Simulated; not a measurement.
# Al₃GaAs₄: crystal structure

Al₃GaAs₄, cubic, space group P4̄3m (No. 215); a = 5.623 Å. The picture shows the structure after relaxing cell and atoms with LDA.

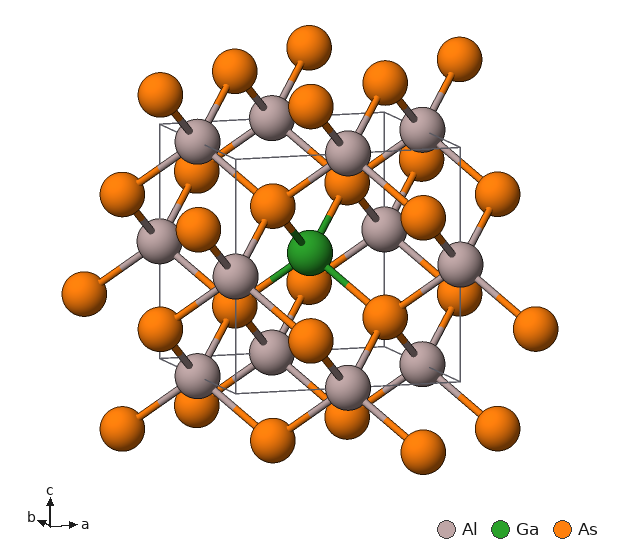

Thin lines mark the conventional cell. Atoms beyond the cell are drawn where they complete the neighbours of those inside.

Each Al has four As neighbours, 2.44 Å away, at the corners of a regular tetrahedron. Around each Ga lie four As, at the corners of a regular tetrahedron, 2.43 Å away. The AlAs₄ tetrahedra share corners with one another. No two GaAs₄ tetrahedra have an atom in common. Each As is bound to three Al and one Ga. The bonds link all atoms into one three-dimensional net.

With 1 formula unit in a cell of 177.8 Å³ the density is 4.21 g/cm³. The structure was constructed for the calculation and doesn't come from an experiment.

Cost of the run (cell relaxation, LDA, Al3GaAs4, 8 atoms, k-mesh 6×6×6, cutoff 420 eV): 23 s of wall time on 4 threads of Arm Neoverse V1, shared host.
